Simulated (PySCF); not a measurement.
# BLYP/cc-pVDZ run of BBrCl2 (bromodichloroborane)

Aim: the vertical singlet–triplet gap of BBrCl2 (bromodichloroborane) at BLYP/cc-pVDZ, from 2 runs. The job is set up through a Python script.

The calculation is run with PySCF 2.14.0.

2 further runs of the same task are left out: 2 set aside as unsound or not needed.

## 1. The molecule

BBrCl2 has 4 atoms, charge 0, and is taken as a singlet. As SMILES, `ClB(Cl)Br`. The shape is that of a PBE0-D4/def2-TZVP optimisation.

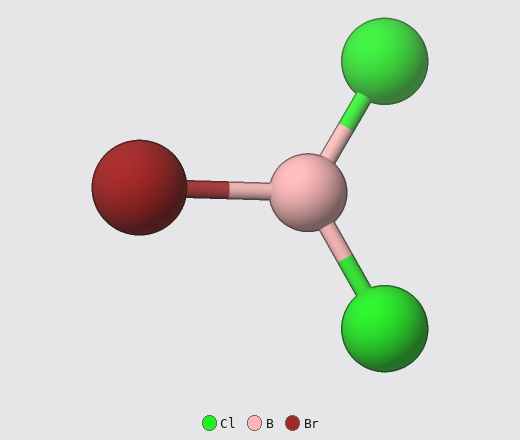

The structure, seen from a chosen angle (chlorine green, boron pink, bromine red).

## 2. A single-point energy at BLYP/cc-pVDZ

The input, input.xyz:

```xyz
4

Cl     0.582100     0.666000     1.510800
B      0.037200    -0.038100     0.022100
Cl     0.444300    -1.679200    -0.365600
Br    -1.008100     0.991100    -1.187600
```

The input, calc.py:

```python
# ClB(Cl)Br
from pyscf import gto, dft

mol = gto.M(
    atom='input.xyz',
    verbose=3,
    basis='cc-pvdz',
    max_memory=1860,
)

ks = dft.RKS(mol)
ks.xc = 'blyp'
ks.conv_tol = 1e-10
ks.grids.level = 5
ks.kernel()
if not ks.converged:
    ks = ks.newton().run(ks.mo_coeff, ks.mo_occ)

energy = ks.e_tot
print('E = %.10f Eh' % energy)
```

Run with:

```bash
$ OMP_NUM_THREADS=1 python calc.py
```

The log of the run:

```text
converged SCF energy = -3519.50457919134
E = -3519.5045791913 Eh
```

Wall time 13 s (1 thread of Arm Neoverse V1, shared host); peak memory 0.41 GiB.

## 3. The triplet, same level

The input, job.py:

```python
from pyscf import gto, dft

molecule = gto.M(
    atom='''
Cl       0.582100       0.666000       1.510800
B        0.037200      -0.038100       0.022100
Cl       0.444300      -1.679200      -0.365600
Br      -1.008100       0.991100      -1.187600
''',
    basis='cc-pvdz',
    charge=0,
    max_memory=1860,
    verbose=3,
    spin=2,
)

myscf = dft.UKS(molecule, xc='blyp')
myscf.conv_tol = 1e-10
myscf.grids.level = 5
myscf.kernel()
if not myscf.converged:
    myscf = myscf.newton().run(myscf.mo_coeff, myscf.mo_occ)

energy = myscf.e_tot
print('E = %.10f Eh' % energy)
```

Run with:

```bash
$ OMP_NUM_THREADS=1 python job.py
```

The log of the run:

```text
WARN: HOMO -0.0927592540761262 >= LUMO -0.289465847191823

WARN: HOMO -0.0293915553110236 >= LUMO -0.190262996682556

WARN: HOMO -0.0640921903318266 >= LUMO -0.25796471923678

WARN: HOMO -0.0740394086212419 >= LUMO -0.262159104723244

WARN: HOMO -0.0794337749957823 >= LUMO -0.265817946052604

WARN: HOMO -0.0767835368739478 >= LUMO -0.265305681512427

WARN: HOMO -0.0766851713490291 >= LUMO -0.26463943980656

WARN: HOMO -0.0767099503765567 >= LUMO -0.264734434993333

WARN: HOMO -0.0767198519277097 >= LUMO -0.264732729795693

WARN: HOMO -0.0767377280079977 >= LUMO -0.264725215464628

WARN: HOMO -0.0767363158823848 >= LUMO -0.264726625311919

WARN: HOMO -0.0767362221529106 >= LUMO -0.264726754077511

WARN: HOMO -0.0767362106937968 >= LUMO -0.264726755068813

WARN: HOMO -0.0767363067822859 >= LUMO -0.264726860369757

converged SCF energy = -3519.32564061808  <S^2> = 2.0031895  2S+1 = 3.0021256
E = -3519.3256406181 Eh
```

Run time: 29 s. Hardware: 1 thread of Arm Neoverse V1, shared host; peak memory 0.42 GiB.

## 4. What came out

At BLYP/cc-pVDZ:

| quantity | value |
| --- | --- |
| singlet: total energy | -3519.50458 Eh |
| singlet: dipole moment | 0.02 D |
| singlet: HOMO energy | -6.93 eV |
| singlet: LUMO energy | -2.24 eV |
| singlet: HOMO–LUMO gap | 4.68 eV |
| triplet: total energy | -3519.32564 Eh |
| triplet: dipole moment | 0.82 D |
| triplet: HOMO energy (highest over α and β) | -2.09 eV |
| triplet: ⟨S²⟩ | 2.003 |
| vertical energy of the triplet above the singlet | 4.869 eV |

What this shows: At this shape the triplet lies 4.87 eV (470 kJ/mol) above the singlet.
